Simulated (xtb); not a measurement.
Geometry relaxation of SiNHCl$_{2}$F (part 1 of 4)

System: SiNHCl$_{2}$F, multiplicity 2.
Method: GFN1-xTB (xtb 6.7.1).

The geometry comes from this level: PBE0-D4/def2-TZVP.

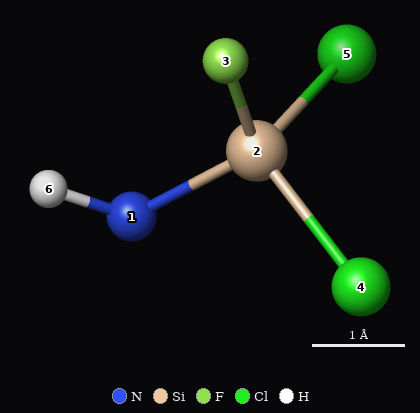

Figure 1. The starting structure (ball-and-stick view, seen at a tilt; atoms are numbered from 1 in the order of the input).

The input (start.xyz)
```
6

N     -0.415400     0.453200     1.234200
Si     0.030600    -0.084600    -0.340700
F      1.321500    -1.001100    -0.388300
Cl    -1.507900    -1.160600    -1.083100
Cl     0.401800     1.555400    -1.459300
H      0.211400     0.173700     1.991100
```

Run on 1 thread of Intel Xeon (Emerald Rapids), 450 GiB of memory available, shared host.

Command:
```bash
xtb --ohess vtight -u 1 --gfn 1 --parallel 1 -- start.xyz | tee start.out
```

Log
```
* xtb version 6.7.1
   ID    Z sym.   atoms
    1    7 N      1
    2   14 Si     2
    3    9 F      3
    4   17 Cl     4, 5
    5    1 H      6

           -------------------------------------------------
          |                Calculation Setup                |
           -------------------------------------------------

          program call               : xtb --ohess vtight -u 1 --gfn 1 --parallel 1 -- start.xyz
          coordinate file            : start.xyz
          omp threads                :                     1

           -------------------------------------------------
          |                 G F N 1 - x T B                 |
           -------------------------------------------------

      * Hamiltonian:
        H0-scaling (s, p, d)           1.850000    2.250000    2.000000
        zeta-weighting                 0.000000
      * Dispersion:
        s8                             2.400000
        a1                             0.630000
        a2                             5.000000
        s9                             0.000000
      * Repulsion:
        kExp                           1.500000
        rExp                           1.000000
      * Coulomb:
        alpha                          2.000000
        third order                    atomic
        anisotropic                    false
      * Halogen bond correction:
        rad-scale                      1.300000
        damping                        0.440000

          ...................................................
          :                      SETUP                      :
          :.................................................:
          :  # basis functions                  40          :
          :  # atomic orbitals                  37          :
          :  # shells                           15          :
          :  # electrons                        31          :
          :  # halogen bonds                     2          :
          :  max. iterations                   250          :
          :  Hamiltonian                  GFN1-xTB          :
          :  restarted?                      false          :
          :  GBSA solvation                  false          :
          :  PC potential                    false          :
          :  electronic temp.          300.0000000     K    :
          :  accuracy                    1.0000000          :
          :  -> integral cutoff          0.2500000E+02      :
          :  -> integral neglect         0.1000000E-07      :
          :  -> SCF convergence          0.1000000E-05 Eh   :
          :  -> wf. convergence          0.2000000E-04 e    :
          :  Broyden damping             0.4000000          :
          :  net charge                          0          :
          :  unpaired electrons                  1          :
          ...................................................

 iter      E             dE          RMSdq      gap      omega  full diag
   1    -19.4362888 -0.194363E+02  0.787E+00    7.22       0.0  T
   2    -19.4527585 -0.164697E-01  0.459E+00    7.53       1.0  T
   3    -19.4304187  0.223398E-01  0.217E+00    7.22       1.0  T
   4    -19.4607686 -0.303499E-01  0.236E-01    7.44       1.0  T
   5    -19.4612108 -0.442254E-03  0.852E-02    7.42       1.0  T
   6    -19.4612482 -0.373506E-04  0.620E-03    7.42       6.6  T
   7    -19.4612485 -0.288395E-06  0.103E-03    7.42      39.8  T
   8    -19.4612485 -0.127455E-08  0.354E-04    7.42     115.4  T
   9    -19.4612485 -0.313932E-09  0.127E-04    7.42     321.8  T
  10    -19.4612485 -0.127400E-10  0.787E-05    7.42     518.6  T

   *** convergence criteria satisfied after 10 iterations ***

         #    Occupation            Energy/Eh            Energy/eV
      -------------------------------------------------------------
         1        2.0000           -0.9182095             -24.9858
       ...           ...                  ...                  ...
        10        2.0000           -0.4968708             -13.5205
        11        2.0000           -0.4857449             -13.2178
        12        2.0000           -0.4771331             -12.9835
        13        2.0000           -0.4760136             -12.9530
        14        2.0000           -0.4656054             -12.6698
        15        1.9999           -0.4326620             -11.7733
        16        1.0001           -0.4138861             -11.2624 (HOMO)
        17                         -0.1410884              -3.8392 (LUMO)
        18                         -0.1252417              -3.4080
        19                         -0.1105430              -3.0080
        20                         -0.1009375              -2.7466
        21                         -0.0756206              -2.0577
       ...                                ...                  ...
        37                          1.1946439              32.5079
      -------------------------------------------------------------
                  HL-Gap            0.2727977 Eh            7.4232 eV
             Fermi-level           -0.3503807 Eh           -9.5343 eV

 SCC (total)                   0 d,  0 h,  0 min,  0.008 sec
 SCC setup                      ...        0 min,  0.000 sec (  0.947%)
 Dispersion                     ...        0 min,  0.000 sec (  0.313%)
 classical contributions        ...        0 min,  0.000 sec (  0.185%)
 integral evaluation            ...        0 min,  0.002 sec ( 26.424%)
 iterations                     ...        0 min,  0.002 sec ( 29.841%)
 molecular gradient             ...        0 min,  0.003 sec ( 40.551%)
 printout                       ...        0 min,  0.000 sec (  1.636%)

         :::::::::::::::::::::::::::::::::::::::::::::::::::::
         ::                     SUMMARY                     ::
         :::::::::::::::::::::::::::::::::::::::::::::::::::::
         :: total energy             -19.390439058751 Eh    ::
         :: gradient norm              0.027528149932 Eh/a0 ::
         :: HOMO-LUMO gap              7.423203172925 eV    ::
         ::.................................................::
         :: SCC energy               -19.461248469510 Eh    ::
         :: -> electrostatic           0.027888350438 Eh    ::
         :: repulsion energy           0.073352348152 Eh    ::
         :: dispersion energy         -0.002542937393 Eh    ::
         :: halogen bond corr.         0.000000000000 Eh    ::
         :: add. restraining           0.000000000000 Eh    ::
         :: total charge               0.000000000000 e     ::
         :::::::::::::::::::::::::::::::::::::::::::::::::::::

      -----------------------------------------------------------
     |                   =====================                   |
     |                        A N C O P T                        |
     |                   =====================                   |
     |               Approximate Normal Coordinate               |
     |                Rational Function Optimizer                |
      -----------------------------------------------------------
      -----------------------------------------------------------
     |                   =====================                   |
     |                        A N C O P T                        |
     |                   =====================                   |
     |               Approximate Normal Coordinate               |
     |                Rational Function Optimizer                |
      -----------------------------------------------------------

          ...................................................
          :                      SETUP                      :
          :.................................................:
          :   optimization level         verytight          :
          :   max. optcycles                   200          :
          :   ANC micro-cycles                  20          :
          :   degrees of freedom                12          :
          :.................................................:
          :   RF solver                   davidson          :
          :   write xtbopt.log                true          :
          :   linear?                        false          :
          :   energy convergence         0.1000000E-06 Eh   :
          :   grad. convergence          0.2000000E-03 Eh/α :
          :   maxmium RF displ.          1.0000000          :
          :   Hlow (freq-cutoff)         0.1000000E-01      :
          :   Hmax (freq-cutoff)         5.0000000          :
          :   S6 in model hess.         20.0000000          :
          ...................................................

generating ANC from exact Hessian ...
Using Lindh-Hessian (1995)
 Shifting diagonal of input Hessian by    2.5994931808407604E-003
 Lowest  eigenvalues of input Hessian
    0.000000    0.000000    0.000000    0.000000    0.000000    0.000000
    0.010000    0.012312    0.030465    0.035633    0.057064    0.064667
    0.145137    0.310928    0.451589    0.851403    1.273294    1.824482
 Highest eigenvalues
    0.145137    0.310928    0.451589    0.851403    1.273294    1.824482

........................................................................
.............................. CYCLE    1 ..............................
........................................................................

 iter      E             dE          RMSdq      gap      omega  full diag
   1    -19.4612485 -0.194612E+02  0.110E-06    7.42       0.0  T
   2    -19.4612485  0.497380E-13  0.493E-07    7.42   82791.3  T
   3    -19.4612485  0.106581E-13  0.344E-07    7.42  100000.0  T
     SCC iter.                  ...        0 min,  0.001 sec
     gradient                   ...        0 min,  0.003 sec
 * total energy  :   -19.3904391 Eh     change       -0.6267697E-10 Eh
   gradient norm :     0.0275281 Eh/α   predicted     0.0000000E+00 (-100.00%)
   displ. norm   :     0.1912143 α      lambda       -0.2021839E-02
   maximum displ.:     0.1551889 α      in ANC's #1, #5, #7, ...

........................................................................
.............................. CYCLE    2 ..............................
........................................................................

 iter      E             dE          RMSdq      gap      omega  full diag
   1    -19.4628078 -0.194628E+02  0.960E-02    7.21       0.0  T
   2    -19.4628333 -0.254543E-04  0.298E-02    7.18       1.4  T
   3    -19.4628336 -0.286876E-06  0.188E-02    7.18       2.2  T
   4    -19.4628345 -0.882540E-06  0.839E-03    7.18       4.9  T
   5    -19.4628347 -0.188545E-06  0.448E-04    7.18      91.0  T
   6    -19.4628347 -0.114871E-08  0.128E-04    7.18     318.6  T
   7    -19.4628347 -0.301377E-10  0.176E-05    7.18    2319.7  T
     SCC iter.                  ...        0 min,  0.001 sec
     gradient                   ...        0 min,  0.003 sec
 * total energy  :   -19.3918410 Eh     change       -0.1401986E-02 Eh
   gradient norm :     0.0216442 Eh/α   predicted    -0.1047883E-02 ( -25.26%)
   displ. norm   :     0.3589001 α      lambda       -0.4169167E-02
   maximum displ.:     0.2759475 α      in ANC's #5, #7, #1, ...

........................................................................
.............................. CYCLE    3 ..............................
........................................................................

 iter      E             dE          RMSdq      gap      omega  full diag
   1    -19.4644672 -0.194645E+02  0.139E-01    7.37       0.0  T
   2    -19.4645515 -0.842675E-04  0.730E-02    7.41       1.0  T
   3    -19.4645579 -0.637353E-05  0.480E-02    7.40       1.0  T
   4    -19.4645621 -0.424170E-05  0.150E-02    7.40       2.7  T
   5    -19.4645632 -0.103033E-05  0.198E-03    7.40      20.6  T
   6    -19.4645632 -0.338520E-08  0.438E-04    7.40      93.3  T
   7    -19.4645632 -0.234436E-09  0.363E-05    7.40    1124.7  T
   8    -19.4645632 -0.151701E-11  0.752E-06    7.40    5426.7  T
     SCC iter.                  ...        0 min,  0.001 sec
     gradient                   ...        0 min,  0.003 sec
 * total energy  :   -19.3938001 Eh     change       -0.1959041E-02 Eh
   gradient norm :     0.0295454 Eh/α   predicted    -0.2353096E-02 (  20.11%)
   displ. norm   :     0.0525771 α      lambda       -0.1027095E-02
   maximum displ.:     0.0318668 α      in ANC's #3, #10, #1, ...

........................................................................
.............................. CYCLE    4 ..............................
........................................................................

 iter      E             dE          RMSdq      gap      omega  full diag
   1    -19.4667846 -0.194668E+02  0.466E-02    7.36       0.0  T
   2    -19.4667892 -0.463699E-05  0.296E-02    7.37       1.4  T
   3    -19.4667899 -0.687757E-06  0.180E-02    7.37       2.3  T
   4    -19.4667902 -0.297485E-06  0.519E-03    7.37       7.9  T
   5    -19.4667904 -0.223867E-06  0.113E-03    7.37      36.1  T
   6    -19.4667904 -0.108122E-08  0.220E-04    7.37     185.7  T
   7    -19.4667904 -0.974829E-10  0.128E-05    7.37    3182.5  T
   8    -19.4667904 -0.127898E-12  0.494E-06    7.37    8256.5  T
     SCC iter.                  ...        0 min,  0.001 sec
     gradient                   ...        0 min,  0.003 sec
 * total energy  :   -19.3945594 Eh     change       -0.7593149E-03 Eh
   gradient norm :     0.0146877 Eh/α   predicted    -0.5149668E-03 ( -32.18%)
   displ. norm   :     0.1551406 α      lambda       -0.1029663E-02
   maximum displ.:     0.1039265 α      in ANC's #5, #3, #10, ...

........................................................................
.............................. CYCLE    5 ..............................
........................................................................

 iter      E             dE          RMSdq      gap      omega  full diag
   1    -19.4704134 -0.194704E+02  0.698E-02    7.37       0.0  T
   2    -19.4704237 -0.103364E-04  0.504E-02    7.40       1.0  T
   3    -19.4704238 -0.600341E-07  0.234E-02    7.39       1.7  T
   4    -19.4704237  0.169912E-08  0.649E-03    7.39       6.3  T
   5    -19.4704242 -0.449621E-06  0.843E-04    7.39      48.4  T
   6    -19.4704242 -0.149563E-08  0.198E-04    7.39     205.9  T
   7    -19.4704242 -0.568328E-10  0.376E-05    7.39    1086.3  T
     SCC iter.                  ...        0 min,  0.001 sec
     gradient                   ...        0 min,  0.003 sec
 * total energy  :   -19.3952413 Eh     change       -0.6818509E-03 Eh
   gradient norm :     0.0087270 Eh/α   predicted    -0.5272234E-03 ( -22.68%)
   displ. norm   :     0.1244205 α      lambda       -0.4300372E-03
   maximum displ.:     0.1058738 α      in ANC's #5, #10, #8, ...

........................................................................
.............................. CYCLE    6 ..............................
........................................................................
```

Timing: the xtb run behind this (6 atoms in its input) took 0.37 s on one thread of Intel Xeon Platinum 8559C (Emerald Rapids). The machine was shared with other jobs.
